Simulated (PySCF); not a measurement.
Geometry relaxation, with input and output: GeH₄

GeH₄ (germane), computed with PBE0-D3(BJ)/def2-SVP geometry optimisation, gas phase (PySCF 2.14.0).

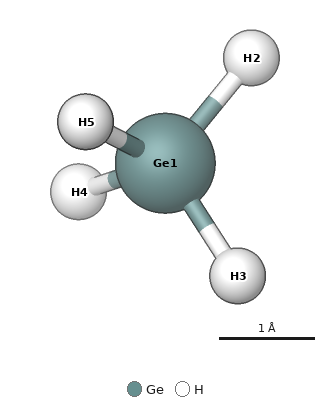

**Figure 1.** The input geometry (ball-and-stick view, seen at a tilt; atoms are numbered from 1 in the order of the input). Sticks mark near contacts. Bond lengths as drawn: Ge–H 1.44 to 1.49 Å.

### Input file
```
{"job": {"xc": "PBE0", "basis": "def2-SVP", "d3": "d3bj", "grid": 1, "shake": 0.01, "kind": "geom"}, "charge": 0, "multiplicity": 1}
Ge     0.022340    -0.024660     0.000570
H     -0.602510    -0.856550    -1.060380
H      0.533470    -0.860380     1.062710
H     -1.007190     0.893780     0.557470
H      1.087460     0.813830    -0.598250
```

The first line tells a small driver script what to run in PySCF; the rest is the geometry in Å.

Run as:
```bash
OMP_NUM_THREADS=1 python <driver script> task.json out
```

### Log
```
step   0  E = -2078.85100230  max force = 0.026878
step   1  E = -2078.85660304  max force = 0.007008
step   2  E = -2078.85705244  max force = 0.001155
step   3  E = -2078.85705832  max force = 0.000136
optimisation converged
```

### Trajectory as extended XYZ (Å, eV, eV/Å), 4 frames, from step=0 to step=3
```
5
Properties=species:S:1:pos:R:3:forces:R:3 step=0 energy=-56568.41710
Ge    0.0223   -0.0247    0.0006   -0.4939   0.5992  -0.6423
H    -0.6025   -0.8566   -1.0604   -0.3967  -0.5909  -0.7046
H     0.5335   -0.8604    1.0627    0.7482  -1.1284   1.3821
H    -1.0072    0.8938    0.5575   -0.7148   0.5832   0.3833
H     1.0875    0.8138   -0.5982    0.8571   0.5368  -0.4186
5
Properties=species:S:1:pos:R:3:forces:R:3 step=1 energy=-56568.56951
Ge    0.0744    0.2230   -0.1749    0.0410  -0.0917   0.1787
H    -0.5756   -0.6587   -1.2729    0.1094   0.1239   0.1688
H     0.6301   -0.6877    0.9716   -0.1505   0.2712  -0.3603
H    -0.9936    1.1839    0.4112    0.1602  -0.1515  -0.0887
H     1.2252    1.0598   -0.7924   -0.1600  -0.1520   0.1016
5
Properties=species:S:1:pos:R:3:forces:R:3 step=2 energy=-56568.58173
Ge    0.0727    0.2240   -0.1730    0.0104  -0.0259   0.0594
H    -0.5680   -0.6527   -1.2608    0.0016  -0.0003  -0.0017
H     0.6235   -0.6738    0.9519   -0.0173   0.0370  -0.0525
H    -0.9859    1.1757    0.4084    0.0018  -0.0031  -0.0060
H     1.2181    1.0472   -0.7839    0.0035  -0.0077   0.0008
5
Properties=species:S:1:pos:R:3:forces:R:3 step=3 energy=-56568.58189
Ge    0.0722    0.2241   -0.1719   -0.0029   0.0005   0.0070
H    -0.5676   -0.6526   -1.2601   -0.0013   0.0000  -0.0028
H     0.6229   -0.6720    0.9491    0.0020  -0.0015   0.0003
H    -0.9861    1.1761    0.4082   -0.0010   0.0014  -0.0027
H     1.2191    1.0449   -0.7828    0.0033  -0.0004  -0.0018
```

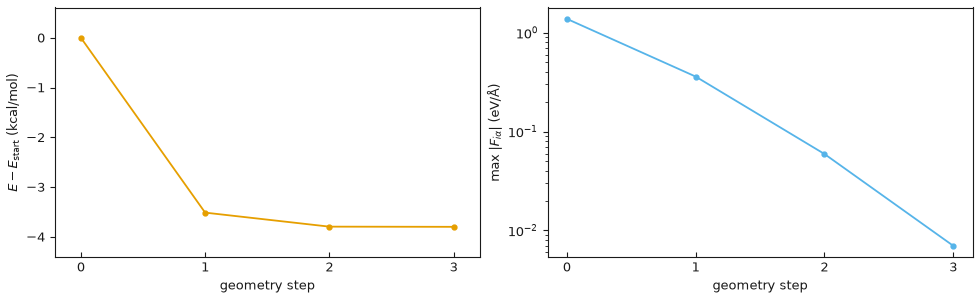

**Figure 2.** Progress of the relaxation, step by step (steps are counted from 0).

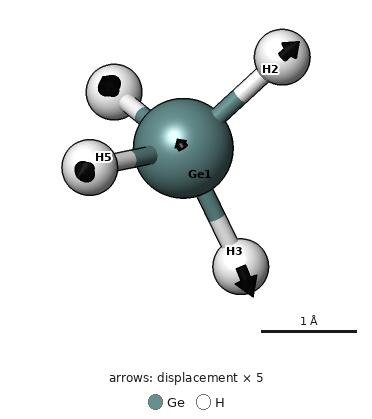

**Figure 3.** The starting structure with the displacements as black arrows, magnified 5 times (ball-and-stick view, seen at a tilt). The two geometries are laid on each other by the best rigid fit. The atom that moves furthest after the best rigid fit is H3 (0.072 Å). By element the largest moves are H 0.072 Å, Ge 0.025 Å. Among the contacts that change: Ge1–H3 1.445 → 1.537 Å, Ge1–H5 1.482 → 1.537 Å, Ge1–H2 1.486 → 1.537 Å. Among the angles that change: H3–Ge1–H5 111.7° → 109.5°, H4–Ge1–H5 107.4° → 109.5°. The energy falls by 3.80 kcal/mol in 3 geometry steps. The largest force component goes from 1.4 to 0.007 eV/Å. (Atoms are counted from 1 in the order of the input.)

### Summary

```json
{"quantity": "outcome", "value": "converged"}
{"quantity": "total energy", "value": "−2078.857058 hartree"}
{"quantity": "dipole moment", "value": "0.00 D"}
{"quantity": "point group", "value": "Td"}
{"quantity": "hardware", "value": "1 CPU thread, shared host"}
{"quantity": "wall time", "value": "2.9 s"}
{"quantity": "peak memory", "value": "0.27 GiB"}
```

Hardware used: one thread of Arm Neoverse V1. The machine was shared with other jobs.
